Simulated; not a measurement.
# Electron transmission: linear Tl chain; HH set into the chain

The transmission of a linear Tl chain; HH set into the chain, at zero bias (PBE). The grey steps count the channels that the perfect lead has open at each energy, the most that could pass. Spin–orbit coupling is left out, which changes the bands of Tl strongly. Both spins are treated alike.

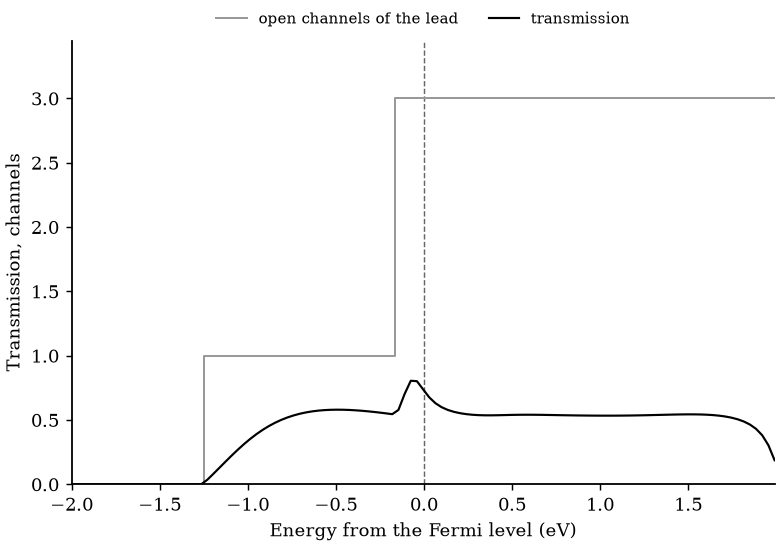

At the Fermi level the lead offers three channels for each spin, of which 0.738 gets through. That makes a conductance of 0.738 G₀ (G₀ = 2e²/h) at low temperature; averaged over the energies that count at 300 K it is 0.723 G₀. The leads are straight, evenly spaced chains, which a free chain of such atoms needn't be.

Values given without a source come from calculations.

Cost of the run (SCF, transmission and DOS, PBE, Tl6H, 14 atoms, k-mesh 1×1×4, cutoff 420 eV): 59 s of wall time on 4 threads of Intel Xeon Platinum 8259CL at 2.50GHz (Skylake/Cascade Lake), shared host.
